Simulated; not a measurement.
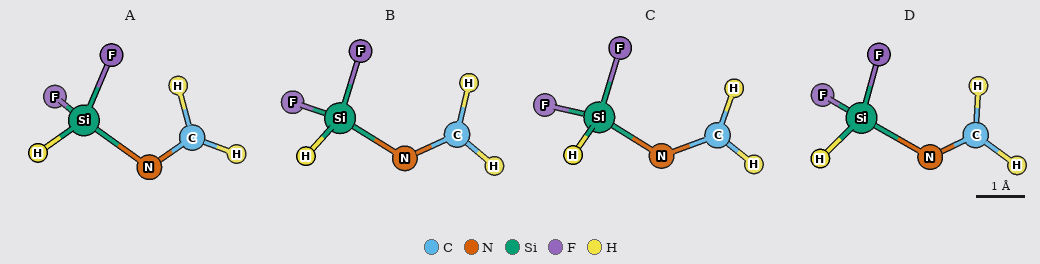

4 geometries from one relaxation of CH₃F₂NSi, in shuffled order. A ball-and-stick model, seen at a tilt.

The run was meant to prepare an end point of a later path (torsion) calculation, from a guessed geometry; whether the relaxed structure still is that end point isn't judged here.

These are results of RKS PBE0-D4/def2-SVP, not measurements. Settings: no spin polarisation; force threshold 0.015 eV/Å; at most 40 steps.

Order the frames from highest to lowest energy.

A, D, B, C. They are steps 0, 6, 13, 22, at +12.6 kcal/mol, +1.87 kcal/mol, +0.76 kcal/mol relative to the last. An H atom moves most after the best rigid fit: 1.02 Å. By element the largest moves are H 1.02 Å, F 0.68 Å, N 0.62 Å, Si 0.18 Å, C 0.13 Å. Some distances before and after: H–Si 1.410 → 1.473 Å, C–H 1.167 → 1.109 Å, C–N 1.312 → 1.263 Å, F–Si 1.661 → 1.617 Å. Among the angles between lasting bonds that change: C–N–Si 113.1° → 126.5°, N–C–H 113.9° → 124.3°, N–C–H 130.2° → 120.3°. Among other motions, groups turn about N–Si by about 60°. The energy falls by 12.6 kcal/mol in 18 accepted moves (22 points after the start). The largest force component goes from 4.5 to 0.011 eV/Å. The line search rejected the trial steps at points 2, 8, 12, 20 of the run, counted from 0. Cost: 2.4 min on 1 thread of Arm Neoverse N1, with other jobs on the host, peak memory 0.27 GiB.
